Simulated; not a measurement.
Run report: C2H6FSi (charge +1), phonon calculation

- system: C2H6FSi, charge +1, SMILES C[Si+](C)F
- method: RKS PBE0-D4/def2-SVP

It belongs to a series of runs on one base structure; here: vibrations at the highest image of the band. Figures and captions count atoms from 1; the log counts them from 0 in places.

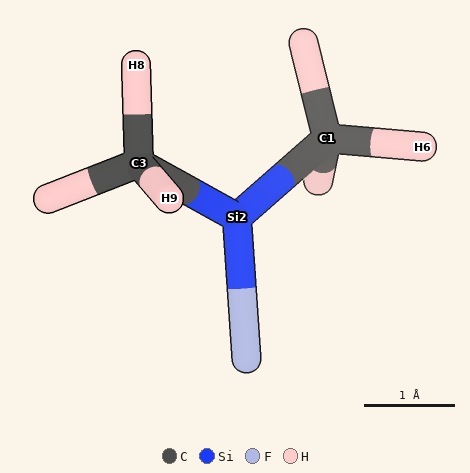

*The input geometry (stick view, seen at a tilt; atoms are numbered from 1 in the order of the input).*

Bond lengths as drawn: C–H 1.10 to 1.11 Å, C–Si 1.81 Å and F–Si 1.58 Å.

**Input file**
```yaml
crystal:
  periodic: [false, false, false]
  atoms:
    - { symbol: C, position_ang: [-0.89877, 1.250761, -0.634071] }
    - { symbol: Si, position_ang: [0.268552, -0.119685, -0.43225] }
    - { symbol: C, position_ang: [0.648422, -1.157936, 1.002639] }
    - { symbol: F, position_ang: [1.114934, -0.459294, -1.727388] }
    - { symbol: H, position_ang: [-1.608385, 1.313065, 0.204819] }
    - { symbol: H, position_ang: [-0.323068, 2.195012, -0.687305] }
    - { symbol: H, position_ang: [-1.438954, 1.151378, -1.59153] }
    - { symbol: H, position_ang: [0.052207, -0.879263, 1.883891] }
    - { symbol: H, position_ang: [1.725543, -1.077878, 1.236807] }
    - { symbol: H, position_ang: [0.459509, -2.21616, 0.744387] }
total_charge: 1
basis:
  gaussian: { orbitals: def2-SVP }
hamiltonian:
  xc: pbe0
  dispersion: d4
phonons: {}
```

Hardware: 1 thread of Arm Neoverse V1, 24 GiB of memory available, shared host.

Launch command:
```bash
dft run input.yaml --threads 1 --pin off --max-ram 2048MiB --backend cpu --events-out ev --progress --plain --runs-dir out
```

**The program's output**
```
Engine: dft, aarch64-unknown-linux-gnu
Functional definition: PBE0
  parameter a = 0.25
  parameter kappa = 0.804
  parameter beta = 0.06672455060314922
  exchange = (1 - a)*pbe_x(kappa = kappa, mu = beta*pi^2/3) + a*exact_x
  correlation = pbe_c(beta = beta)
962 factors; integrals over basis functions are off by at most 4.3e-4 eV
mean field evaluation 1: about -12731.9758 eV, gradient 8.2e1 eV
mean field evaluation 2: about -12724.7364 eV, gradient 1.0e2 eV
mean field evaluation 4: about -12745.5584 eV, gradient 2.7e0 eV
mean field evaluation 8: about -12745.5819 eV, gradient 9.8e-2 eV
mean field evaluation 16: about -12745.5819 eV, gradient 3.3e-6 eV
mean field -12745.58192655 eV, -468.3914965350 hartree, gradient 3.3e-6 eV, S^2 0.000000; 0 other end points of the search recorded, 0 dependent functions left out
the calculation of the forces begins
reference -12745.58194867 eV, -468.3914973480 hartree; 20, 20 occupied and 70, 70 virtual orbitals, 962 factors
these checks for a lower state are left out or cut short: stability, starts, cluster_reference, orbital_swaps, neighbouring_geometries, increment
962 factors; integrals over basis functions are off by at most 4.3e-4 eV
mean field -12745.58176832 eV, -468.3914907202 hartree, gradient 2.3e-6 eV, S^2 0.000000; 0 other end points of the search recorded, 0 dependent functions left out
[... from here on the field's lines of each further geometry are left out, up to the last ...]
the calculation of the forces begins
reference -12745.58193387 eV, -468.3914968041 hartree; 20, 20 occupied and 70, 70 virtual orbitals, 962 factors
these checks for a lower state are left out or cut short: stability, starts, cluster_reference, orbital_swaps, neighbouring_geometries, increment
962 factors; integrals over basis functions are off by at most 4.3e-4 eV
mean field -12745.58190977 eV, -468.3914959184 hartree, gradient 7.8e-7 eV, S^2 0.000000; 0 other end points of the search recorded, 0 dependent functions left out
the calculation of the forces begins
reference -12745.58193189 eV, -468.3914967314 hartree; 20, 20 occupied and 70, 70 virtual orbitals, 962 factors
WARN: phonons: modes at or below zero, which the zero-point energy, F, S and C_V leave out: 1, the lowest at -34.33 cm⁻¹. A minimum has none, and a first-order saddle one
Total energy: -12745.70336615 eV, -468.3959593579 hartree
Atom 0 at    -0.898770     1.250761    -0.634071 Å, force    -0.000441     0.007872     0.001295 eV/Å
Atom 1 at     0.268552    -0.119685    -0.432250 Å, force    -0.002076    -0.003632    -0.006274 eV/Å
Atom 2 at     0.648422    -1.157936     1.002639 Å, force     0.002464    -0.000670     0.001798 eV/Å
Atom 3 at     1.114934    -0.459294    -1.727388 Å, force    -0.001824     0.001908     0.003257 eV/Å
Atom 4 at    -1.608385     1.313065     0.204819 Å, force     0.006021    -0.001292    -0.008943 eV/Å
Atom 5 at    -0.323068     2.195012    -0.687305 Å, force    -0.007853    -0.007034     0.001370 eV/Å
Atom 6 at    -1.438954     1.151378    -1.591530 Å, force     0.004721     0.000891     0.007257 eV/Å
Atom 7 at     0.052207    -0.879263     1.883891 Å, force     0.000372     0.001782     0.000710 eV/Å
Atom 8 at     1.725543    -1.077878     1.236807 Å, force    -0.000346    -0.000594     0.000115 eV/Å
Atom 9 at     0.459509    -2.216160     0.744387 Å, force    -0.001038     0.000769    -0.000584 eV/Å
Dipole moment:    -0.308462     0.131736     0.486247 e Å
Vibrations: -34.33 45.22 207.48 240.44 265.08 620.40 647.22 750.19 804.21 823.04 874.63 1026.38 1262.35 1266.21 1372.12 1377.13 1384.51 1390.68 3035.99 3042.09 3133.62 3135.33 3184.17 3187.83 cm⁻¹, zero-point energy 2.050471 eV
```

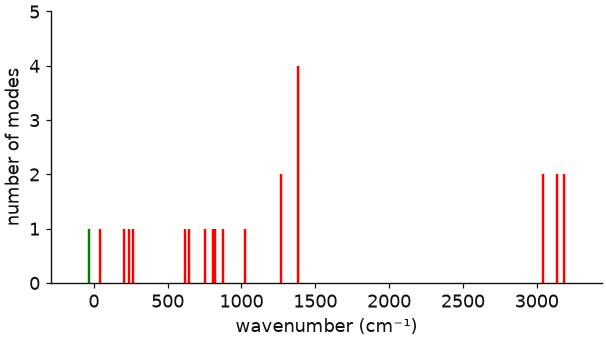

*Harmonic vibrational wavenumbers from the force constants; neighbouring modes closer than 15 cm⁻¹ are counted in one stick, and imaginary ones are drawn at negative wavenumbers.*

24 modes from 34i to 3188 cm⁻¹, 1 imaginary beyond 8i (34i cm⁻¹): not a clean minimum; so soft a mode can be a shallow saddle, an incomplete relaxation or noise of the force constants.

**Results in brief**

| quantity | value |
| --- | --- |
| outcome | converged |
| total energy | −12745.7034 eV |
| mean-field energy | −12745.5819 eV |
| largest force (length of the vector) | 0.011 eV/Å |
| wall time | 2.3 min |
| peak memory | 0.17 GiB |
